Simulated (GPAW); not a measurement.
## CrSe2 (2H monolayer): G0W0 on several meshes in GPAW

Wanted: mesh dependence and cost of G0W0 for CrSe2 (2H monolayer).

Calculated with GPAW 26.7.0; PBE and many-body steps on it, plane waves.

### 1. The structure

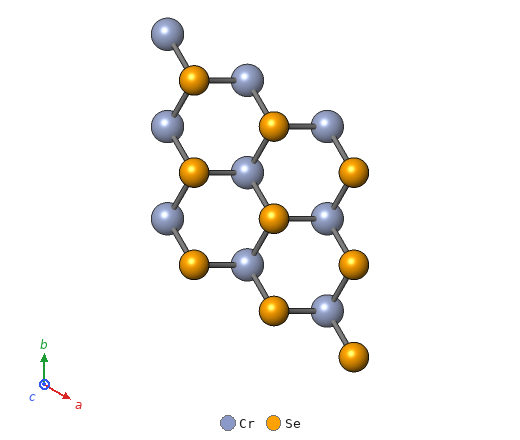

The starting structure, seen from above (chromium light blue, selenium orange). 3×3×1 cells are drawn.

The cell holds 3 atoms: 1 Cr and 2 Se. Cell: a = 3.210 Å, b = 3.210 Å, c = 14.300 Å, α = 90.0°, β = 90.0°, γ = 120.0°. Vacuum lies along c.

Coordinates:

```xyz
3
Lattice="3.2103 0.0000 0.0000 -1.6051 2.7802 0.0000 0.0000 0.0000 14.3000" Properties=species:S:1:pos:R:3
Cr    0.0000    1.8535    7.1500
Se    1.6051    0.9267    8.7229
Se    1.6051    0.9267    5.5771
```

The structure was relaxed with PBE. The runs that relaxed it are not among those shown.

### 2. Empty states on the mesh, 12×12×1 mesh, 217 bands

This step: GPAW 26.7.0; DFT, PBE, plane waves, PAW.

The sums over transitions need many empty states on a uniform mesh; this step solves for them.

run.py

```python
import json
import numpy as np
from gpaw.mpi import world
from gpaw import GPAW

calc = GPAW('gs.gpw').fixed_density(kpts={'size': (12, 12, 1), 'gamma': True},
    parallel={'domain': 1, 'band': 1},
    txt='nscf.txt')
calc.diagonalize_full_hamiltonian(nbands=217)
calc.write('full.gpw', mode='all')
res = {}
kpts = calc.get_ibz_k_points()
res['kpts'] = kpts
res['eigenvalues'] = [calc.get_eigenvalues(kpt=k) for k in range(len(kpts))]
res['n_electrons'] = calc.get_number_of_electrons()

if world.rank == 0:
    with open('result.json', 'w') as f:
        json.dump(res, f, default=lambda x: x.tolist())
```

Started as:

```bash
$ mpirun -n 4 gpaw python run.py
```

Numbers of over 12 decimals in the logs are rounded to 6 here.

The log of the run:

```text
Diagonalizing LCAO Hamiltonian
Converting LCAO to pw mode
convergence criteria:
- Maximum integral of absolute [eigenst]ate change: 4e-08 eV^2 / valence electron
maximum number of iterations: 100

SCF iterations
|iter     |     time |      energy | eigst |  dens |
|iter:   1|  |             | +0.26 |       |
|iter:   2|  |             | -1.52 |       |
|iter:   3|  |             | -2.39 |       |
[...]
|iter:  14|  |             | -7.07 |       |
|iter:  15|  |             | -7.23 |       |
|iter:  16|  |             | -7.45c|       |
SCF steps: 16
  __  _  _
 | _ |_)|_||  |
 |__||  | ||/\| - 26.7.0

Input parameters:
  mode=PW(ecut=450.000000),
  convergence={'density': 1e-06, 'bands': -3},
  gpts=array([16, 16, 70]),
  kpts=MonkhorstPack(size=(12, 12, 1), gamma=True),
  maxiter=100,
  nbands=16,
  occupations=Occupations(name='fermi-dirac', width=0.001, fixmagmom=False),
  parallel={'domain': 1, 'band': 1},
  xc=XC(name='PBE')
Matrix size: 2821x2821
# Writing to full.gpw (mode='all')
  [... matrices ...]

timing:  # [seconds]
  Total: 93.433  # ━━━━━━━━━━━━━━━━━━━━━━━━━━━━━━━━━━━━━━━━━━━━━━━━━━━━━━━━━━
```

Elapsed: 100 s, on 4 MPI ranks of Arm Neoverse V1, shared host; peak memory 3.3 GiB.

Numbers from this step:

- gap: 0.7412 eV
- k of the valence top: 0.3333, 0.3333, 0
- k of the conduction bottom: 0.3333, 0.3333, 0
- least direct gap: 0.7412 eV
- k points computed: 19
- lowest point of the top converged band, above the valence top: 75.6645 eV

On this mesh the gap is 0.741 eV.

### 3. 12×12×1

G0W0 replaces the xc potential by the self-energy, built once from these orbitals. Only a window of levels is corrected, while the sums run over the empty bands that the input names.

This step: G0W0 on PBE, plane waves, PAW.

run.py

```python
import json
import numpy as np
from gpaw.mpi import world
from gpaw.response.g0w0 import G0W0

gw = G0W0('full.gpw',
    filename='gw',
    kpts=[0, 9],
    bands=(7, 11),
    ecut=48,
    nbands=96,
    truncation='2D',
    integrate_gamma='sphere',
    q0_correction=True,
    frequencies={'type': 'nonlinear', 'domega0': 0.15, 'omega2': 15.0},
    eta=0.1,
    nblocksmax=True)
gw.calculate()
res = {mode: {k: v for k, v in r.items() if k != 'sigma_eskwn'}
       for mode, r in gw.all_results.items()}

if world.rank == 0:
    with open('result.json', 'w') as f:
        json.dump(res, f, default=lambda x: x.tolist())
```

Started as:

```bash
$ mpirun -n 4 gpaw python run.py
```

The log of the run:

```text
Using integrator: PointIntegrator
NonLinearFrequencyDescriptor(from 0.000 to 57.370 eV, 149 points)
Nonperiodic BCs:  [False False  True]
Using integrator: PointIntegrator
NonLinearFrequencyDescriptor(from 0.000 to 57.370 eV, 149 points)
Nonperiodic BCs:  [False False  True]
Applying analytical 2D correction to W:
    Evaluating Gamma point contribution to W on a 15x15x1 grid
  ___  _ _ _
 |   || | | |
 | | || | | |
 |__ ||_____|
 |___|

BZ k-points: Symmetries present (total): 12

  [... matrices ...]
144 k-points: 12 x 12 x 1 Monkhorst-Pack grid + [1/24,1/24,0.000000]
19 k-points in the irreducible part of the Brillouin zone
       k-points in crystal coordinates                weights
   0:    -0.00000000   -0.00000000    0.00000000          1/144
   1:     0.08333333   -0.00000000    0.00000000          6/144
   2:     0.16666667   -0.08333333    0.00000000          6/144
   3:     0.16666667   -0.00000000    0.00000000          6/144
   4:     0.25000000   -0.08333333    0.00000000         12/144
   5:     0.25000000   -0.00000000    0.00000000          6/144
   6:     0.33333333   -0.16666667    0.00000000          6/144
   7:     0.33333333   -0.08333333    0.00000000         12/144
   8:     0.33333333   -0.00000000    0.00000000          6/144
   9:     0.33333333    0.33333333    0.00000000          2/144
          ...
  18:     0.50000000    0.50000000    0.00000000          3/144

Distributing spins, k-points and bands (1 x 2 x 4) over 1 process
Number of blocks: 4

Quasi particle states:
k-points (IBZ indices): [0, 9]
Band range: (7, 11)
  [... matrices ...]
Computational parameters:
Plane wave cut-off: 48 eV
Number of bands: 96
Coulomb cutoff: 2D
Broadening: 0.1 eV

fxc modes: GW
Kernel: RPA
Using full-frequency real axis integration
Summing all q:

Calculating screened Coulomb potential
2D Coulomb truncation
NonLinearFrequencyDescriptor(from 0.000 to 57.370 eV, 149 points)
Removing empty qpoint cache files...

Calculating chi0 body with:
    Ground state adapter containing:
    Number of spins: 1
    Number of kpoints: 144
    Number of irreducible kpoints: 19
    Number of completely occupied states: 9
    Number of partially occupied states: 9
    Occupied states memory: 2.4609375 M / cpu

    Linear response parametrization:
    q_c: [-2.0816681711721685e-17, -2.0816681711721685e-17, 0.0]
    Number of frequency points: 149
    Planewave cutoff: 48.0
    Number of bands: 96
    Number of planewaves: 95
    Broadening (eta): 0.1
    comm.size: 4
    kncomm.size: 1
    blockcomm.size: 4

    Memory estimate of potentially large arrays:
        chi0_wGG: 5.129719 M / cpu
Integrating chi0 body.

Symmetries of q_c:
    Direct symmetries (Uq -> q): 12
    Indirect symmetries (TUq -> q): 12
In total 24 allowed symmetries.

  [... matrices ...]
19 groups of equivalent kpoints. 86.805556% reduction.

Integral kind: spectral function
Integrating chi0 head and wings.

Symmetries of q_c:
    Direct symmetries (Uq -> q): 12
    Indirect symmetries (TUq -> q): 12
In total 24 allowed symmetries.

  [... matrices ...]
19 groups of equivalent kpoints. 86.805556% reduction.

Integral kind: spectral function wings

Calculating chi0 body with:
    Ground state adapter containing:
    Number of spins: 1
    Number of kpoints: 144
    Number of irreducible kpoints: 19
    Number of completely occupied states: 9
    Number of partially occupied states: 9
[... the further q-points ...]

Results:
f:      Occupation numbers
eps:     KS-eigenvalues [eV]
vxc:     KS vxc [eV]
exx:     Exact exchange [eV]
sigma:   Self-energies [eV]
dsigma:  Self-energy derivatives
Z:       Renormalization factors
qp:      QP-energies [eV]

k-point 0 (0): (-0.000, -0.000, 0.000)                GW
band       f     eps     vxc     exx   sigma  dsigma       Z      qp
                                                                   GW
   7   1.000  -0.593 -22.803 -23.349   1.361  -0.528   0.654  -0.059
   8   1.000   0.072 -22.564 -22.920   1.065  -0.575   0.635   0.522
   9   0.000   3.084 -19.606 -14.880  -3.381  -0.538   0.650   3.958
  10   0.000   3.084 -19.606 -14.880  -3.381  -0.538   0.650   3.958

k-point 1 (9): (0.333, 0.333, 0.000)                GW
band       f     eps     vxc     exx   sigma  dsigma       Z      qp
                                                                   GW
   7   1.000  -1.344 -19.037 -21.216   2.495  -0.557   0.642  -1.141
   8   1.000   0.260 -24.005 -23.444   0.370  -0.579   0.633   0.849
   9   0.000   1.001 -25.434 -20.519  -3.176  -0.622   0.616   2.073
  10   0.000   1.963 -22.984 -17.380  -3.926  -0.549   0.645   3.047
```

It took 2.5 min on 4 MPI ranks; peak memory 2 GiB.

This step gave:

| Quantity | Value |
| --- | --- |
| G0W0 gap on the points computed | 1.224 eV |
| least direct G0W0 gap on the computed points | 1.224 eV |
| Z at the valence top | 0.6331 |
| Z at the conduction bottom | 0.6163 |
| starting gap on the mesh | 0.7412 eV |
| k of the valence top | 0.3333, 0.3333, 0 |
| k of the conduction bottom | 0.3333, 0.3333, 0 |

The gap on the mesh goes from 0.74 eV to 1.22 eV, a correction of +0.48 eV.

### 4. Empty states on the mesh, 9×9×1 mesh, 106 bands

This step: DFT, PBE, plane waves, PAW.

run.py

```python
import json
import numpy as np
from gpaw.mpi import world
from gpaw import GPAW

calc = GPAW('gs.gpw').fixed_density(kpts={'size': (9, 9, 1), 'gamma': True},
    nbands=123,
    convergence={'bands': 106},
    txt='nscf.txt')
calc.write('full.gpw', mode='all')
res = {}
kpts = calc.get_ibz_k_points()
res['kpts'] = kpts
res['eigenvalues'] = [calc.get_eigenvalues(kpt=k) for k in range(len(kpts))]
res['n_electrons'] = calc.get_number_of_electrons()

if world.rank == 0:
    with open('result.json', 'w') as f:
        json.dump(res, f, default=lambda x: x.tolist())
```

Started as:

```bash
$ mpirun -n 4 gpaw python run.py
```

The log of the run:

```text
Diagonalizing LCAO Hamiltonian
Converting LCAO to pw mode
convergence criteria:
- Maximum integral of absolute [eigenst]ate change: 4e-08 eV^2 / valence electron
maximum number of iterations: 100

SCF iterations
|iter     |     time |      energy | eigst |  dens |
|iter:   1|  |             | +4.17 |       |
|iter:   2|  |             | +3.03 |       |
|iter:   3|  |             | +2.11 |       |
[...]
|iter:  12|  |             | -6.76 |       |
|iter:  13|  |             | -7.24 |       |
|iter:  14|  |             | -7.70c|       |
SCF steps: 14
  __  _  _
 | _ |_)|_||  |
 |__||  | ||/\| - 26.7.0

Input parameters:
  mode=PW(ecut=450.000000),
  convergence={'bands': 106},
  gpts=array([16, 16, 70]),
  kpts=MonkhorstPack(size=(9, 9, 1), gamma=True),
  maxiter=100,
  nbands=123,
  occupations=Occupations(name='fermi-dirac', width=0.001, fixmagmom=False),
  parallel={},
  xc=XC(name='PBE')
# Writing to full.gpw (mode='all')
  [... matrices ...]

timing:  # [seconds]
  Total: 0.051  # ━━━━━━━━━━━━━━━━━━━━━━━━━━━━━━━━━━━━━━━━━━━━━━━━━━━━━━━━━━━
```

Run time: 26 s. Hardware: 4 MPI ranks; peak memory 0.82 GiB.

This step gave:

* gap: 0.7412 eV
* k of the valence top: 0.3333, 0.3333, 0
* k of the conduction bottom: 0.3333, 0.3333, 0
* least direct gap: 0.7412 eV
* k points computed: 12
* lowest point of the top converged band, above the valence top: 44.72 eV

On this mesh the gap is 0.741 eV.

### 5. 9×9×1

This step: G0W0 on PBE, plane waves, PAW.

run.py

```python
import json
import numpy as np
from gpaw.mpi import world
from gpaw.response.g0w0 import G0W0

gw = G0W0('full.gpw',
    filename='gw',
    kpts=[0, 6],
    bands=(7, 11),
    ecut=48,
    nbands=96,
    truncation='2D',
    integrate_gamma='sphere',
    q0_correction=True,
    frequencies={'type': 'nonlinear', 'domega0': 0.15, 'omega2': 15.0},
    eta=0.1,
    nblocksmax=True)
gw.calculate()
res = {mode: {k: v for k, v in r.items() if k != 'sigma_eskwn'}
       for mode, r in gw.all_results.items()}

if world.rank == 0:
    with open('result.json', 'w') as f:
        json.dump(res, f, default=lambda x: x.tolist())
```

Started as:

```bash
$ mpirun -n 4 gpaw python run.py
```

The log of the run:

```text
Using integrator: PointIntegrator
NonLinearFrequencyDescriptor(from 0.000 to 57.370 eV, 149 points)
Nonperiodic BCs:  [False False  True]
Using integrator: PointIntegrator
NonLinearFrequencyDescriptor(from 0.000 to 57.370 eV, 149 points)
Nonperiodic BCs:  [False False  True]
Applying analytical 2D correction to W:
    Evaluating Gamma point contribution to W on a 19x19x1 grid
  ___  _ _ _
 |   || | | |
 | | || | | |
 |__ ||_____|
 |___|

BZ k-points: Symmetries present (total): 12

  [... matrices ...]
81 k-points: 9 x 9 x 1 Monkhorst-Pack grid
12 k-points in the irreducible part of the Brillouin zone
       k-points in crystal coordinates                weights
   0:     0.00000000    0.00000000    0.00000000          1/81
   1:     0.11111111    0.00000000    0.00000000          6/81
   2:     0.22222222   -0.11111111    0.00000000          6/81
[...]
9:     0.44444444    0.00000000    0.00000000          6/81
          ...
  11:     0.44444444    0.44444444    0.00000000          6/81

Distributing spins, k-points and bands (1 x 2 x 4) over 1 process
Number of blocks: 4

Quasi particle states:
k-points (IBZ indices): [0, 6]
Band range: (7, 11)
  [... matrices ...]
Computational parameters:
Plane wave cut-off: 48 eV
Number of bands: 96
Coulomb cutoff: 2D
Broadening: 0.1 eV

fxc modes: GW
Kernel: RPA
Using full-frequency real axis integration
Summing all q:

Calculating screened Coulomb potential
2D Coulomb truncation
NonLinearFrequencyDescriptor(from 0.000 to 57.370 eV, 149 points)
Removing empty qpoint cache files...

Calculating chi0 body with:
    Ground state adapter containing:
    Number of spins: 1
    Number of kpoints: 81
    Number of irreducible kpoints: 12
    Number of completely occupied states: 9
[...]
q_c: [0.0, 0.0, 0.0]
    Number of frequency points: 149
    Planewave cutoff: 48.0
    Number of bands: 96
    Number of planewaves: 95
    Broadening (eta): 0.1
    comm.size: 4
    kncomm.size: 1
    blockcomm.size: 4

    Memory estimate of potentially large arrays:
        chi0_wGG: 5.129719 M / cpu
Integrating chi0 body.

Symmetries of q_c:
    Direct symmetries (Uq -> q): 12
    Indirect symmetries (TUq -> q): 12
In total 24 allowed symmetries.

  [... matrices ...]
12 groups of equivalent kpoints. 85.185185% reduction.

Integral kind: spectral function
Integrating chi0 head and wings.

Symmetries of q_c:
    Direct symmetries (Uq -> q): 12
    Indirect symmetries (TUq -> q): 12
In total 24 allowed symmetries.

  [... matrices ...]
12 groups of equivalent kpoints. 85.185185% reduction.

Integral kind: spectral function wings

Calculating chi0 body with:
    Ground state adapter containing:
    Number of spins: 1
    Number of kpoints: 81
    Number of irreducible kpoints: 12
    Number of completely occupied states: 9
    Number of partially occupied states: 9
    Occupied states memory: 2.4609375 M / cpu

[... the further q-points ...]

Results:
f:      Occupation numbers
eps:     KS-eigenvalues [eV]
vxc:     KS vxc [eV]
exx:     Exact exchange [eV]
sigma:   Self-energies [eV]
dsigma:  Self-energy derivatives
Z:       Renormalization factors
qp:      QP-energies [eV]

k-point 0 (0): (0.000, 0.000, 0.000)                GW
band       f     eps     vxc     exx   sigma  dsigma       Z      qp
                                                                   GW
   7   1.000  -0.593 -22.803 -23.350   1.333  -0.519   0.658  -0.075
   8   1.000   0.072 -22.564 -22.920   1.039  -0.568   0.638   0.508
   9   0.000   3.084 -19.606 -14.880  -3.352  -0.539   0.650   3.976
[...]
k-point 1 (6): (0.333, 0.333, 0.000)                GW
band       f     eps     vxc     exx   sigma  dsigma       Z      qp
                                                                   GW
[...]
9   0.000   1.001 -25.434 -20.509  -3.166  -0.620   0.617   2.087
  10   0.000   1.963 -22.984 -17.380  -3.898  -0.545   0.647   3.067
```

Wall time 59 s (4 MPI ranks); peak memory 1.5 GiB.

Numbers from this step:

```
G0W0 gap on the points computed              : 1.246 eV
least direct G0W0 gap on the computed points : 1.246 eV
Z at the valence top                         : 0.6363
Z at the conduction bottom                   : 0.6174
starting gap on the mesh                     : 0.7412 eV
k of the valence top                         : 0.3333, 0.3333, 0
k of the conduction bottom                   : 0.3333, 0.3333, 0
```

Against G0W0 in GPAW (12×12×1 mesh, 96 bands, screening to 48 eV, full frequency, Hilbert transform), the gap moves by +0.022 eV.

### 6. The runs together

Times are wall times on 4 MPI ranks of Arm Neoverse V1, shared host, good to a factor of about two.

```csv
run,mesh,bands,screening cutoff (eV),DFT gap (eV),gap on the mesh (eV),direct (eV),time
12×12×1,12×12×1,96,48,0.741,1.224,1.224,2.5 min
9×9×1,9×9×1,96,48,0.741,1.246,1.246,59 s
```

### 7. Results

| Quantity | Value |
| --- | --- |
| 12×12×1 | 1.224 eV |
| 9×9×1 | 1.246 eV |
| known limits | not at the basis limit; no spin polarisation; d states lean on the start; no spin-orbit coupling |

**Reading.** 9×9×1: +0.022 eV against 12×12×1. Bands and cutoff are finite, so the gap is not at the basis limit. The miss can reach some tenths of an eV and take either sign; the mesh is an error of its own. These stock PAW sets were not made for GW; the filled d or f shell of Se lies in the frozen core, which bears on start and correction. In the G0W0 runs levels were corrected at 2 k points alone, so a gap called «on the mesh» is the least over those, and an edge elsewhere would be missed. The runs have no spin polarisation. For a closed low-spin shell that is the natural state; where a d or f shell is open it is a constraint, and the gap is then not the crystal's own. With d states at the gap, one-shot GW leans hard on its start. The many-body steps are scalar-relativistic: spin-orbit coupling is not in them.

[Paths, hosts, dates, memory and timing lines, banners, echoed tables and standing remarks are left out of the program output.]

[Logs are printed without paths, hosts, clocks, repeated set-up lines and the standing remarks that a program may print on its own settings, such as how far it seeks lower states.]

[Runs of the session that timed out or met a known fault of the program may be left out.]

[Hosts, paths, dates, database ids (printed as entryN), source tags and the programs' standing remarks are cut or masked in the printed files.]
